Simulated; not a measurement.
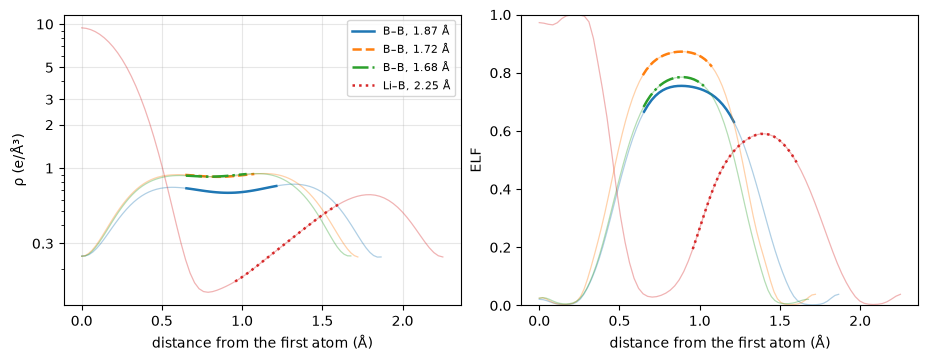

*Li2B3. Valence pseudo-density and electron localisation function along straight lines between neighbouring atoms. Thin, pale parts lie inside the atomic spheres.*

Space group C2/m; a cell that goes back to a database of computed crystals (as listed there, or changed since), not necessarily the ambient phase; a generated structure, not necessarily the stable one; changed on purpose from its base cell (volume × 0.91, shape and atoms relaxed).

Computed with DFT PBE, scalar-relativistic, plane waves, PAW.

The density is the valence pseudo-density of a PAW calculation; it isn't the true density close to the nuclei.

> What can be read from the curves?

B–B (1.87 Å): the density is about 0.67 e/Å³ at the midpoint; the ELF peaks at about 0.75 between the atoms.
B–B (1.72 Å): the density is about 0.87 e/Å³ at the midpoint; the ELF peaks at about 0.85 between the atoms.
B–B (1.68 Å): the density is about 0.87 e/Å³ at the midpoint; the ELF peaks at about 0.80 between the atoms.
Li–B (2.25 Å): ρ at the midpoint is about 0.22 e/Å³; the ELF peaks at about 0.60 in the valence shell of B, 0.8 Å from its nucleus, and is about 0.45 at the midpoint.

Run time: the PBE fixed-volume relaxation behind this (10 atoms in its input) needed 4.8 min (wall time) on one thread of Arm Neoverse V1, with a peak memory of 0.71 GiB. Launch command: `dft run input.yaml --threads 1 --pin off --max-ram 2560MiB --backend cpu --events-out ev --progress --plain --runs-dir out`. The host was shared, so the time is rough. The program was a development build.
